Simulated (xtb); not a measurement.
**Run report: C$_{2}$H$_{4}$AlN (charge +1), property calculation**

System: C$_{2}$H$_{4}$AlN, charge +1, multiplicity 2.
Method: GFN2-xTB (xtb 6.7.1).

The geometry is that of the parent species in another charge or spin state. The geometry comes from this level: RDKit embedding + UFF.

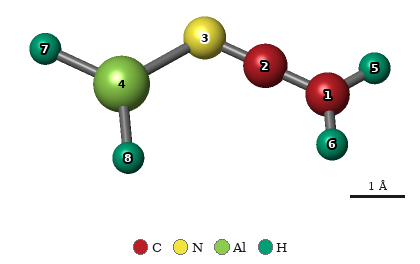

Fig. 1: The structure as given in the input (ball-and-stick view, seen at a tilt; atoms are numbered from 1 in the order of the input). Sticks mark near contacts. Bond lengths as drawn: Al–H 1.60 Å, Al–N 1.91 Å, C–C 1.30 Å, C–H 1.08 Å and C–N 1.27 Å.

Input file
```python
import subprocess
from rdkit import Chem
from rdkit.Chem import AllChem

m = Chem.AddHs(Chem.MolFromSmiles("C=C=[N][AlH2]"))
AllChem.EmbedMolecule(m, randomSeed=464)
AllChem.UFFOptimizeMolecule(m)
Chem.MolToXYZFile(m, "embedded.xyz")
run = subprocess.run(["xtb", "embedded.xyz", "--gfn", "2", "--fod", "-c", "1", "-u", "1", "--json", "--parallel", "1"], capture_output=True, text=True)
print(run.stdout)
```

File embedded.xyz
```
8

C     -1.909018    0.140954    0.327904
C     -0.724853   -0.396092    0.408328
N      0.429154   -0.919799    0.486918
Al     1.920177   -0.083886   -0.366363
H     -2.751904   -0.333411    0.811466
H     -2.048365    1.061199   -0.222630
H      3.370763   -0.744196   -0.266298
H      1.714046    1.275232   -1.179324
```

Machine: 1 thread of Intel Xeon @ 2.90GHz (Ice Lake), 16 GiB of memory available, shared host.

Run as:
```bash
python calc.py
```

What the program printed
```
* xtb version 6.7.1
   ID    Z sym.   atoms
    1    6 C      1, 2
    2    7 N      3
    3   13 Al     4
    4    1 H      5-8

           -------------------------------------------------
          |                Calculation Setup                |
           -------------------------------------------------

          program call               : xtb embedded.xyz --gfn 2 --fod -c 1 -u 1 --json --parallel 1
          coordinate file            : embedded.xyz
          omp threads                :                     1

           -------------------------------------------------
          |                 G F N 2 - x T B                 |
           -------------------------------------------------

      * Hamiltonian:
        H0-scaling (s, p, d)           1.850000    2.230000    2.230000
        zeta-weighting                 0.500000
      * Dispersion:
        s8                             2.700000
        a1                             0.520000
        a2                             5.000000
        s9                             5.000000
      * Repulsion:
        kExp                           1.500000    1.000000
        rExp                           1.000000
      * Coulomb:
        alpha                          2.000000
        third order                    shell-resolved
        anisotropic                    true
        a3                             3.000000
        a5                             4.000000
        cn-shift                       1.200000
        cn-exp                         4.000000
        max-rad                        5.000000

          ...................................................
          :                      SETUP                      :
          :.................................................:
          :  # basis functions                  26          :
          :  # atomic orbitals                  25          :
          :  # shells                           13          :
          :  # electrons                        19          :
          :  max. iterations                   250          :
          :  Hamiltonian                  GFN2-xTB          :
          :  restarted?                      false          :
          :  GBSA solvation                  false          :
          :  PC potential                    false          :
          :  electronic temp.         5000.0000000     K    :
          :  accuracy                    1.0000000          :
          :  -> integral cutoff          0.2500000E+02      :
          :  -> integral neglect         0.1000000E-07      :
          :  -> SCF convergence          0.1000000E-05 Eh   :
          :  -> wf. convergence          0.1000000E-03 e    :
          :  Broyden damping             0.4000000          :
          :  net charge                          1          :
          :  unpaired electrons                  1          :
          ...................................................

 iter      E             dE          RMSdq      gap      omega  full diag
   1     -9.8510297 -0.985103E+01  0.212E+01    2.95       0.0  T
   2     -9.9159309 -0.649013E-01  0.101E+01    2.97       1.0  T
   3     -9.8159302  0.100001E+00  0.854E+00    2.84       1.0  T
   4     -9.9463524 -0.130422E+00  0.164E+00    2.91       1.0  T
   5     -9.9415772  0.477513E-02  0.106E+00    3.08       1.0  T
   6     -9.9501541 -0.857688E-02  0.456E-01    2.98       1.0  T
   7     -9.9503844 -0.230323E-03  0.121E-01    3.00       1.0  T
   8     -9.9503865 -0.207795E-05  0.113E-01    2.99       1.0  T
   9     -9.9504072 -0.206486E-04  0.469E-02    3.00       1.0  T
  10     -9.9504104 -0.320960E-05  0.704E-03    3.00       5.0  T
  11     -9.9504104 -0.581152E-07  0.306E-03    3.00      11.5  T
  12     -9.9504104 -0.182348E-07  0.502E-04    3.00      70.4  T
  13     -9.9504104 -0.190498E-09  0.115E-04    3.00     307.2  T

   *** convergence criteria satisfied after 13 iterations ***

         #    Occupation            Energy/Eh            Energy/eV
      -------------------------------------------------------------
         1        2.0000           -0.8665119             -23.5790
       ...           ...                  ...                  ...
         4        1.9997           -0.7342310             -19.9794
         5        1.9989           -0.7148873             -19.4531
         6        1.9988           -0.7133012             -19.4099
         7        1.9888           -0.6774753             -18.4350
         8        1.9656           -0.6594108             -17.9435
         9        1.6453           -0.6164051             -16.7732
        10        1.3666           -0.5993886             -16.3102 (HOMO)
        11        0.0348           -0.4890668             -13.3082 (LUMO)
        12        0.0008           -0.4279568             -11.6453
        13        0.0005           -0.4210492             -11.4573
        14        0.0001           -0.3987496             -10.8505
        15        0.0001           -0.3975887             -10.8189
       ...           ...                  ...                  ...
        25                          0.7360199              20.0281
      -------------------------------------------------------------
                  HL-Gap            0.1103218 Eh            3.0020 eV
             Fermi-level           -0.5741241 Eh          -15.6227 eV

 SCC (total)                   0 d,  0 h,  0 min,  0.004 sec
 SCC setup                      ...        0 min,  0.000 sec (  2.120%)
 Dispersion                     ...        0 min,  0.000 sec (  0.586%)
 classical contributions        ...        0 min,  0.000 sec (  0.253%)
 integral evaluation            ...        0 min,  0.001 sec ( 14.109%)
 iterations                     ...        0 min,  0.002 sec ( 54.607%)
 molecular gradient             ...        0 min,  0.001 sec ( 24.809%)
 printout                       ...        0 min,  0.000 sec (  3.346%)

         :::::::::::::::::::::::::::::::::::::::::::::::::::::
         ::                     SUMMARY                     ::
         :::::::::::::::::::::::::::::::::::::::::::::::::::::
         :: total energy              -9.798409572082 Eh    ::
         :: gradient norm              0.125022327029 Eh/a0 ::
         :: HOMO-LUMO gap              3.002009359856 eV    ::
         ::.................................................::
         :: SCC energy                -9.950411933614 Eh    ::
         :: -> isotropic ES            0.125938850806 Eh    ::
         :: -> anisotropic ES         -0.014441179402 Eh    ::
         :: -> anisotropic XC          0.005139757744 Eh    ::
         :: -> dispersion             -0.002854418585 Eh    ::
         :: repulsion energy           0.152002361532 Eh    ::
         :: add. restraining           0.000000000000 Eh    ::
         :: total charge               1.000000000657 e     ::
         :::::::::::::::::::::::::::::::::::::::::::::::::::::

           -------------------------------------------------
          |                Property Printout                |
           -------------------------------------------------

    * Orbital Energies and Occupations

         #    Occupation            Energy/Eh            Energy/eV
      -------------------------------------------------------------
         1        2.0000           -0.8665119             -23.5790
         2        2.0000           -0.8376136             -22.7926
         3        1.9999           -0.7500326             -20.4094
         4        1.9997           -0.7342310             -19.9794
         5        1.9989           -0.7148873             -19.4531
         6        1.9988           -0.7133012             -19.4099
         7        1.9888           -0.6774753             -18.4350
         8        1.9656           -0.6594108             -17.9435
         9        1.6453           -0.6164051             -16.7732
        10        1.3666           -0.5993886             -16.3102 (HOMO)
        11        0.0348           -0.4890668             -13.3082 (LUMO)
        12        0.0008           -0.4279568             -11.6453
        13        0.0005           -0.4210492             -11.4573
        14        0.0001           -0.3987496             -10.8505
        15        0.0001           -0.3975887             -10.8189
        16        0.0000           -0.3545902              -9.6489
        17        0.0000           -0.3494676              -9.5095
        18                         -0.2708062              -7.3690
        19                         -0.1058818              -2.8812
        20                          0.0155320               0.4226
        21                          0.1179377               3.2092
       ...                                ...                  ...
        25                          0.7360199              20.0281
      -------------------------------------------------------------
                  HL-Gap            0.1103218 Eh            3.0020 eV
             Fermi-level           -0.5741241 Eh          -15.6227 eV

     #   Z          covCN         q      C6AA      α(0)
     1   6 C        2.832    -0.063    29.551     8.908
     2   6 C        2.001     0.172    26.910     8.378
     3   7 N        1.688    -0.092    23.659     7.188
     4  13 Al       2.622     0.510    90.942    19.482
     5   1 H        0.925     0.197     1.115     1.652
     6   1 H        0.925     0.190     1.153     1.679
     7   1 H        0.867     0.060     2.215     2.331
     8   1 H        0.867     0.027     2.645     2.547

 Mol. C6AA /au·bohr⁶  :        897.137739
 Mol. C8AA /au·bohr⁸  :      35840.640403
 Mol. α(0) /au        :         52.163620

NFOD :     0.8577

 Loewdin FODpop      n(s)   n(p)   n(d)
     1C     0.2191   0.000  0.219  0.000
     2C     0.0474   0.000  0.047  0.000
     3N     0.1778   0.002  0.176  0.000
     4Al    0.1865   0.005  0.103  0.078
     5H     0.0047   0.005  0.000  0.000
     6H     0.0046   0.005  0.000  0.000
     7H     0.1134   0.113  0.000  0.000
     8H     0.1041   0.104  0.000  0.000

Wiberg/Mayer (AO) data.
largest (>0.10) Wiberg bond orders for each atom

 ---------------------------------------------------------------------------
     #   Z sym  total        # sym  WBO       # sym  WBO       # sym  WBO
 ---------------------------------------------------------------------------
     1   6 C    3.599 --     2 C    1.683     5 H    0.876     6 H    0.875
                             3 N    0.124
     2   6 C    3.856 --     3 N    1.964     1 C    1.683     4 Al   0.136
     3   7 N    3.209 --     2 C    1.964     4 Al   1.005     1 C    0.124
     4  13 Al   2.734 --     3 N    1.005     8 H    0.778     7 H    0.761
                             2 C    0.136
     5   1 H    0.952 --     1 C    0.876
     6   1 H    0.955 --     1 C    0.875
     7   1 H    0.813 --     4 Al   0.761
     8   1 H    0.831 --     4 Al   0.778
 ---------------------------------------------------------------------------

Topologies differ in total number of bonds
Writing topology from bond orders to xtbtopo.mol

molecular dipole:
                 x           y           z       tot (Debye)
 q only:        0.475       0.171      -0.212
   full:        0.417       0.269      -0.261       1.426
molecular quadrupole (traceless):
                xx          xy          yy          xz          yz          zz
 q only:       16.105      -1.617      -8.014      -4.555      -0.539      -8.091
  q+dip:       18.328      -2.054      -8.486      -5.375      -1.911      -9.843
   full:       14.744      -0.305      -8.793      -4.237       2.121      -5.951

 cube_pthr     :   0.050
 cube_step     :   0.400
 cube_boundoffset     :   3.000
 non-zero P (%):   3.704   nmat:      13
 Grid Boundaries (x y z) :
   9.3698189010039705        5.4098392253519734        4.5334484994412501
  -8.2003448812474886       -4.7381681996997562       -5.2285993721918764
 Total # of points       28600
 writing fod.cub
 N    (numint) :  0.534
cpu  time for cube

           -------------------------------------------------
          | TOTAL ENERGY               -9.798409572082 Eh   |
          | GRADIENT NORM               0.125022327029 Eh/α |
          | HOMO-LUMO GAP               3.002009359856 eV   |
           -------------------------------------------------

------------------------------------------------------------------------
------------------------------------------------------------------------
 total:
 *  cpu-time:     0 d,  0 h,  0 min,  0.050 sec
 * ratio c/w:     1.000 speedup
 SCF:
 *  cpu-time:     0 d,  0 h,  0 min,  0.004 sec
 * ratio c/w:     1.000 speedup
```

File fod
```
0.21912445
    0.04744242
    0.17783497
    0.18652290
    0.00469322
    0.00458309
    0.11344936
    0.10408119
```

Results in brief

| quantity | value |
| --- | --- |
| outcome | converged |
| electrons treated | 19 |
| total energy | −9.798410 hartree |
| dispersion energy | −0.002854 hartree |
| basis functions | 26 |
| peak memory | 0.08 GiB |
